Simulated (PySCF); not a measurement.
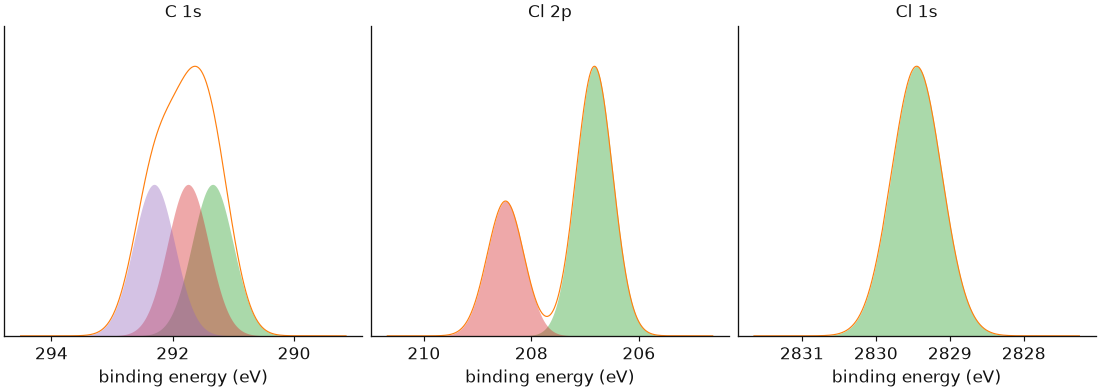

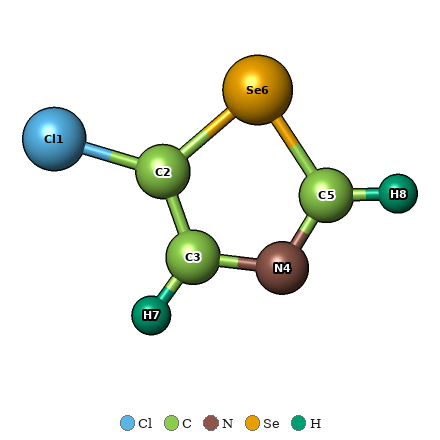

Simulated XPS of C₃H₂ClNSe, SMILES Clc1cnc[se]1. Vertical core-electron binding energies by ΔSCF (SCAN, pcX-2 on the ionised atom, pcseg-1 elsewhere, spin-free X2C; PySCF 2.14.0, at a GFN2-xTB geometry (no frequency check)), gas phase, against the vacuum level. One atom of each kind was ionised; within a panel, areas follow the number of like atoms and 2j + 1 (2p levels are split by first-order spin-orbit coupling, an approximation), each panel is scaled alone, Gaussians of 0.8 eV full width. Only the regions named are shown. Lines closer than the width merge in the curve.

**Assign the components.**

| level | atoms | binding energy (eV) |
| --- | --- | --- |
| C 1s | C2 | 292.3 |
| C 1s | C5 | 291.7 |
| C 1s | C3 | 291.3 |
| Cl 2p1/2 | Cl1 | 208.5 |
| Cl 2p3/2 | Cl1 | 206.8 |
| Cl 1s | Cl1 | 2829.4 |

**How large is the chemical shift across the C 1s region?**

1.0 eV, from C3 at 291.3 eV to C2 at 292.3 eV.

Caveats: the tight-binding geometry is rougher than a DFT one and adds to the error.

The PySCF run behind this (8 atoms in its input) took 2.6 min (wall time) on one thread of Intel Xeon at 2.5 GHz, with a peak memory of 0.62 GiB. The host was shared, so the time is rough.
